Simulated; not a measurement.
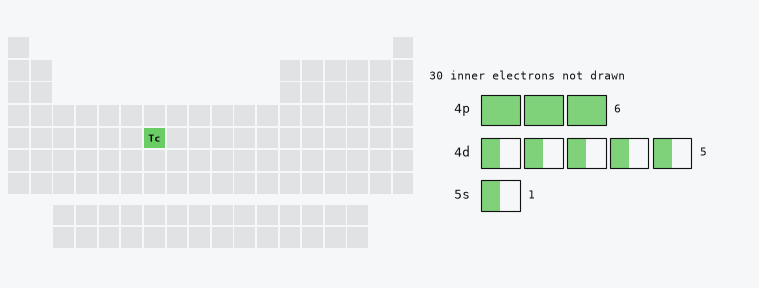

**Figure 1.** Left, the place of technetium in the periodic table; right, the outer shells as the input fills them: a box for each of the 2l + 1 orbitals, shaded by the share of the shell that is filled, with the electron count at the right.

Tc⁺: atomic calculation

- system: the technetium ion Tc⁺ in the configuration [Kr] 4d5 5s1 (high spin).
- method: non-relativistic Kohn-Sham, LDA (Slater exchange, Perdew-Wang correlation), spin-polarised, spherical densities, point nucleus (the in-house radial solver)

### Key numbers

- outcome: converged
- total energy: −4202.0489 hartree
- kinetic energy: 4199.2575 hartree
- electron–nucleus energy: −9993.7143 hartree
- Hartree energy: 1714.0374 hartree
- exchange–correlation energy: −121.629467 hartree
- radius at density 0.001 e/bohr³: 4.19 bohr
- SCF iterations: 13
- hardware: 1 CPU thread, shared host

### Remarks

Relativity is left out, which matters for an atom this heavy.

### Input file
```
Z 43
configuration [Kr] 4d5 5s1
relativity non-relativistic
functional lda,pw
spin polarised
nucleus point
```

Energies in input and log are in hartree, lengths in bohr.

### Log
```
1s      1   1.0000        -745.99714700
2s      1   1.0000        -104.83212383
2p      1   3.0000         -96.87212949
3s      1   1.0000         -18.39813980
3p      1   3.0000         -15.30527503
3d      1   5.0000          -9.60608053
4s      1   1.0000          -2.86224757
4p      1   3.0000          -1.95719621
4d      1   5.0000          -0.58130905
5s      1   1.0000          -0.43922212
1s      2   1.0000        -745.99598846
2s      2   1.0000        -104.80745052
2p      2   3.0000         -96.85311418
3s      2   1.0000         -18.38037972
3p      2   3.0000         -15.28598948
3d      2   5.0000          -9.58071377
4s      2   1.0000          -2.74509880
4p      2   3.0000          -1.83492218
4d      2   0.0000          -0.45507120
5s      2   0.0000          -0.35438679
Etot -4202.0488509347615
Ekin 4199.257549124499
Encl -9993.714311135313
Eh 1714.0373783377509
Exc -121.62946726169825
err 7.184382920218741e-09
it 13
```

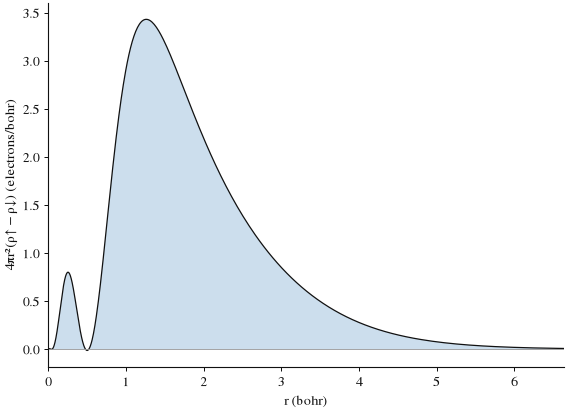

**Figure 2.** The radial spin density. The curve integrates to 6 unpaired electrons, held by 4d (+5) and 5s (+1). Its largest value, 3.43 electrons/bohr, lies near r = 1.3 bohr. Regions of the opposite sign are negligible. At the nucleus the spin density is 7.44 bohr⁻³.

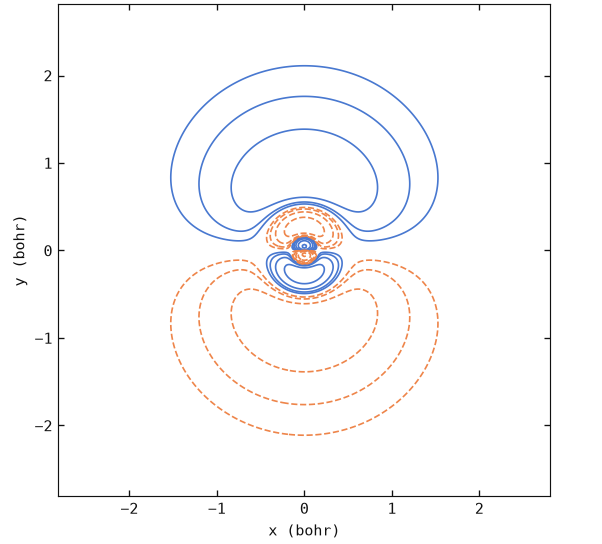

**Figure 3.** One occupied orbital of down spin is shown. In the xy plane through the nucleus, contours of ψ are drawn, solid for positive and dashed for negative values, each about twice the one before. The radial function comes from the spherical calculation and is multiplied by a real spherical harmonic; the overall sign is chosen so that the largest lobe of P(r) is positive. It is 4p(y) of down spin. It has the nodal plane xz and 2 radial nodes, at r = 0.158 and 0.511 bohr. The outermost maximum of P² lies at 1.03 bohr, ⟨r⟩ = 1.18 bohr, 90 % of the charge lies within 1.75 bohr, and the eigenvalue is −49.9 eV, with 3 electrons in the shell for this spin.

Timing: the run behind this took 0.17 s of wall time on one thread (processor not recorded).
